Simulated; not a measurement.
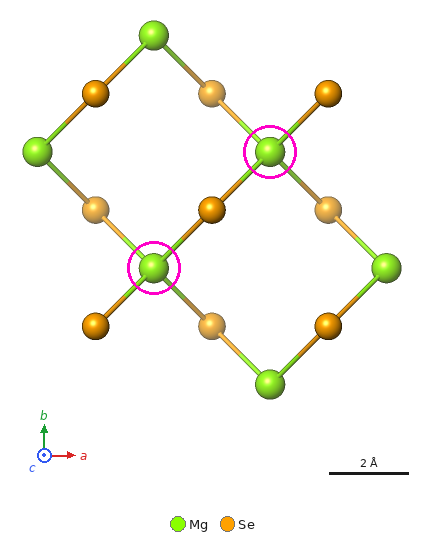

Perfect MgSe. Style: ball-and-stick. Shown: the atoms within 5.4 Å of one point, in a slice 5.0 Å thick across the line of sight, along the c axis.

These are results of DFT, PBEsol, PAW, plane waves, not measurements. (plane-wave cutoff 420 eV; k-point mesh 1 × 1 × 1; mesh shifted by (0.25, 0.25, 0.25); no spin polarisation) Fermi-Dirac smearing of 0.01 eV. The axes drawn are those of the host's conventional cell.

Two magnesium atoms are replaced by boron, the two sites 4.2 Å apart at the ringed places, in charge state 0. The supercell has 64 sites, and the atoms are relaxed at the host's cell.

Predict the relaxed surroundings of the defect.

Answer. One site: in the host the Mg atom has 4 Se at 2.57 Å; the B atom ends with 4 Se at 2.18 to 2.43 Å. The other site: in the host the Mg atom has 4 Se at 2.57 Å; the B atom ends with 4 Se at 2.19 to 2.27 Å. Of the host's atoms, a selenium atom moves furthest from its site, by 0.57 Å. The B atom itself moves 0.13 Å from where it was put. The B atom itself moves 0.06 Å from where it was put.

The relaxed defect, seen from the same direction:

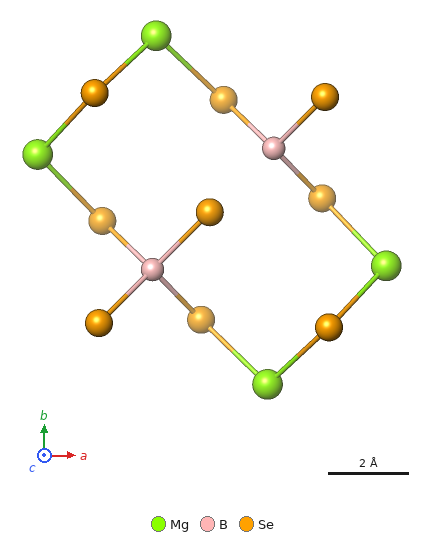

The PBEsol relaxation behind this (64 atoms in its input) needed 15 s of wall time on one NVIDIA GB300 GPU, with 8 threads of Arm Neoverse V2. The command was `dft run in.yaml --threads 8 --pin off --max-ram 118750MiB --runs-dir r --events-out ev --progress --plain --backend cuda --devices 0,`. The machine was shared, and the program was a development build.
